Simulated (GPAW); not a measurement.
# 1T-PbSSe monolayer: work function by functional and basis, part 2 of 2

Wanted: work functions and dipole of 1T-PbSSe monolayer, with the cost of each level.

GPAW 26.7.0; GPAW, PAW setups; layer in a repeated cell with vacuum, relaxation of atoms and in-plane cell (the session's first sound run).

So far, upper work function (eV): step 3 (plane waves, PBE) 6.26; step 5 (OptPBE vdW: xc = "optPBE-vdW", GPAW, PAW setups, GPAW) 6.49; step 6 (self-consistent run: xc = "LDA") 6.49; step 7 (self-consistent run: xc = "revPBE") 6.17; step 8 (self-consistent run: xc = "vdW-DF2", GPAW, PAW setups, GPAW) 6.66.

**9. Real-space grid: mode = "fd"**

Level of this step: GPAW, PAW setups; slab in vacuum (GPAW).

A real-space grid is a second complete basis, so it checks the plane-wave result.

run.py reads:

```python
import json
import numpy as np
from ase import Atoms
from gpaw import GPAW

slab = Atoms(
    ['Se', 'Pb', 'S'],
    positions=[
        [1.96132, 1.13237, 7.00000],
        [-0.00000, 0.00000, 8.68540],
        [0.00000, 2.26472, 10.20889]],
    cell=[[3.92262, 0.0, 0.0], [-1.96131, 3.39709, 0.0], [0.0, 0.0, 17.2089]],
    pbc=[True, True, False])

slab.calc = GPAW(mode='fd', h=0.18, xc='PBE', kpts={'size': (9, 9, 1), 'gamma': True},
                 occupations={'name': 'fermi-dirac', 'width': 0.05}, nbands='200%',
                 convergence={'density': 1e-05}, maxiter=200,
                 poissonsolver={'dipolelayer': 'xy'},
                 symmetry={'tolerance': 1e-3}, txt='slab.txt')
result = {}
energy = slab.get_potential_energy()
fermi = slab.calc.get_fermi_level()
v = slab.calc.get_electrostatic_potential().mean((0, 1)) - fermi
n = slab.calc.get_pseudo_density().mean((0, 1))
L = slab.cell[2, 2]
z = np.arange(len(v)) * L / len(v)
low, high = slab.positions[:, 2].min(), slab.positions[:, 2].max()
below, above = np.interp([low - 4.8, high + 4.8], z, v)
slopes = [np.interp(x, z, np.gradient(v, z)) for x in (low - 4.8, high + 4.8)]
eps = np.array([[slab.calc.get_eigenvalues(k, s) for k in range(len(slab.calc.get_ibz_k_points()))]
                for s in range(slab.calc.get_number_of_spins())]) - fermi
top, bottom = eps[eps < 0].max(), eps[eps > 0].min()
dipole = slab.get_dipole_moment()[2]
print(f'energy {energy:.4f} eV, Fermi level {fermi:.4f} eV, dipole {dipole:.5f} e A')
print(f'potential 4.8 A off the faces, from the Fermi level: lower {below:.4f} eV, upper {above:.4f} eV')
print(f'slope of the potential there: lower {slopes[0]:.5f}, upper {slopes[1]:.5f} eV/A')
print(f'nearest levels on the mesh: {top:.4f} and {bottom:.4f} eV')
print('magnetic moment', round(slab.get_magnetic_moment(), 3))
result.update(energy=energy, fermi=fermi, dipole=dipole, below=below, above=above, slopes=slopes, edges=[top, bottom],
              z=z.tolist(), v=v.tolist(), n=n.tolist(), positions=slab.positions.tolist(),
              forces=slab.get_forces(apply_constraint=False).tolist(), moments=slab.get_magnetic_moments().tolist())
json.dump(result, open('result.json', 'w'))
```

Launch:

```console
OMP_NUM_THREADS=1 OPENBLAS_NUM_THREADS=1 python run.py
```

What it wrote:

```text
energy -11.3457 eV, Fermi level -6.0809 eV, dipole -0.02660 e A
potential 4.8 A off the faces, from the Fermi level: lower 5.9003 eV, upper 6.2615 eV
slope of the potential there: lower -0.00009, upper 0.00005 eV/A
nearest levels on the mesh: -0.1622 and 0.1638 eV
magnetic moment 0.0
```

Run time: 85 s. Hardware: 1 thread of Arm Neoverse V2, shared host; peak memory 0.5 GiB.

This step gave:

- dipole along the normal: -0.02660 e·Å
- levels nearest the Fermi level on the mesh: -0.1622, 0.1638 eV from the Fermi level
- upper work function: 6.261 eV
- lower work function: 5.900 eV

Electrostatic potential energy of an electron (without an applied field's), less the Fermi level, planar mean against z:

| z (Å) | electrostatic potential energy of an electron (without an applied field's), less the Fermi level, planar mean (eV) |
| --- | --- |
| 0 | 6.08 |
| 2 | 5.90 |
| 4 | 5.89 |
| 6 | 3.87 |
| 8 | -4.30 |
| 10 | -8.66 |
| 12 | 6.12 |
| 14 | 6.26 |
| 16 | 6.26 |

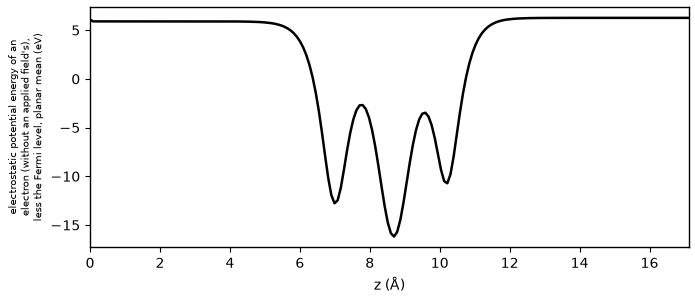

Electrostatic potential energy of an electron (without an applied field's), less the Fermi level, planar mean against z.

The upper face's work function is 6.261 eV, against 6.264 eV in the first plane-wave PBE run at this geometry.

**10. Atomic orbitals: mode = "lcao"**

Atom-centred orbitals end a few angstrom from the surface, which tests how much the density's tail matters.

run.py: that of step 9 with these lines changed.

```diff
@@ -14,4 +14,4 @@
 
-slab.calc = GPAW(mode='fd', h=0.18, xc='PBE', kpts={'size': (9, 9, 1), 'gamma': True},
-                 occupations={'name': 'fermi-dirac', 'width': 0.05}, nbands='200%',
+slab.calc = GPAW(mode='lcao', basis='dzp', h=0.18, xc='PBE', kpts={'size': (9, 9, 1), 'gamma': True},
+                 occupations={'name': 'fermi-dirac', 'width': 0.05}, nbands='120%',
                  convergence={'density': 1e-05}, maxiter=200,
```

What it wrote:

```text
energy -10.3458 eV, Fermi level -5.9106 eV, dipole -0.03087 e A
potential 4.8 A off the faces, from the Fermi level: lower 5.7011 eV, upper 6.1202 eV
slope of the potential there: lower 0.00000, upper 0.00000 eV/A
nearest levels on the mesh: -0.1762 and 0.1721 eV
magnetic moment 0.0
```

Elapsed: 21 s, on 1 thread; peak memory 0.27 GiB.

Numbers from this step:

- dipole along the normal: -0.03087 e·Å
- levels nearest the Fermi level on the mesh: -0.1762, 0.1721 eV from the Fermi level
- upper work function: 6.120 eV
- lower work function: 5.701 eV

The upper face's work function is 6.120 eV, against 6.264 eV in the first plane-wave PBE run at this geometry.

**11. The ladder**

Times are for 1 thread of Arm Neoverse V2, shared host. Results by setting:

| no. | run | upper work function (eV) | lower work function (eV) | time | memory (GiB) |
| --- | --- | --- | --- | --- | --- |
| 1 | pw | 6.264 | 5.902 | 20 s | 0.2 |
| 2 | RPBE | 6.177 | 5.805 | 20 s | 0.2 |
| 3 | optPBE vdW | 6.485 | 6.110 | 27 s | 0.37 |
| 4 | LDA | 6.489 | 6.161 | 19 s | 0.19 |
| 5 | revPBE | 6.171 | 5.804 | 20 s | 0.2 |
| 6 | vdW DF2 | 6.658 | 6.254 | 27 s | 0.37 |
| 7 | fd | 6.261 | 5.900 | 85 s | 0.5 |
| 8 | lcao | 6.120 | 5.701 | 21 s | 0.27 |

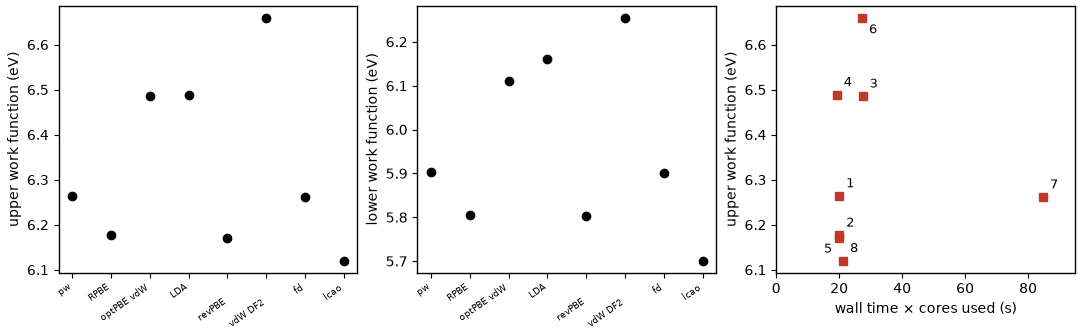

The series as plots; the last panel sets the first result against cost, with the runs numbered as in the table.

**12. Side by side**

Results and costs are gathered.

This step: comparison of work functions, dipole and cost (GPAW 26.7.0).

Ladder, by row:

| step | code | work function, upper (eV) | work function, lower (eV) | dipole (e Å) | wall time (s) | peak memory (GiB) | threads |
| --- | --- | --- | --- | --- | --- | --- | --- |
| pw | GPAW | 6.264 | 5.902 | -0.02659 | 20.01 | 0.2 | 1 |
| RPBE | GPAW | 6.177 | 5.805 | -0.02737 | 20.02 | 0.2 | 1 |
| optPBE-vdW | GPAW | 6.485 | 6.11 | -0.02762 | 27.46 | 0.37 | 1 |
| LDA | GPAW | 6.489 | 6.161 | -0.02412 | 19.26 | 0.19 | 1 |
| revPBE | GPAW | 6.171 | 5.804 | -0.02702 | 19.91 | 0.2 | 1 |
| vdW-DF2 | GPAW | 6.658 | 6.254 | -0.02977 | 27.25 | 0.37 | 1 |
| fd | GPAW | 6.261 | 5.9 | -0.0266 | 84.74 | 0.5 | 1 |
| lcao | GPAW | 6.12 | 5.701 | -0.03087 | 21.24 | 0.27 | 1 |

**13. What came out**

* work function, upper and lower face: 6.264 and 5.902 eV
* dipole along the normal: -0.0266 e Å

**Reading.** With plane waves and PBE the work function is 6.26 eV on the upper face and 5.90 eV on the lower. The two faces differ by 0.36 eV, the step that the slab's dipole makes (e p/(ε0 A) gives 0.36 eV), so the dipole layer is needed. Over the sound runs of the table the upper face's work function spans 6.120 (lcao) to 6.658 eV (vdW-DF2). Atomic orbitals miss the plane-wave value by -0.14 eV, since they describe the tail of the density in the vacuum poorly. The starting lattice was a guess from atomic radii; the relaxation moved it by 11 %. The relaxation of atoms and cell ran in a fully periodic cell without the dipole layer, so the atoms of this polar layer felt a small spurious field. The layer's cell and atoms come from the relaxation; spin-orbit coupling and temperature are left out.

[Logs are printed without paths, hosts, clocks, repeated set-up lines and the standing remarks that a program may print on its own settings, such as how far it seeks lower states.]

[Hosts, paths, dates, database ids (printed as entryN), source tags and the programs' standing remarks are cut or masked in the printed files.]
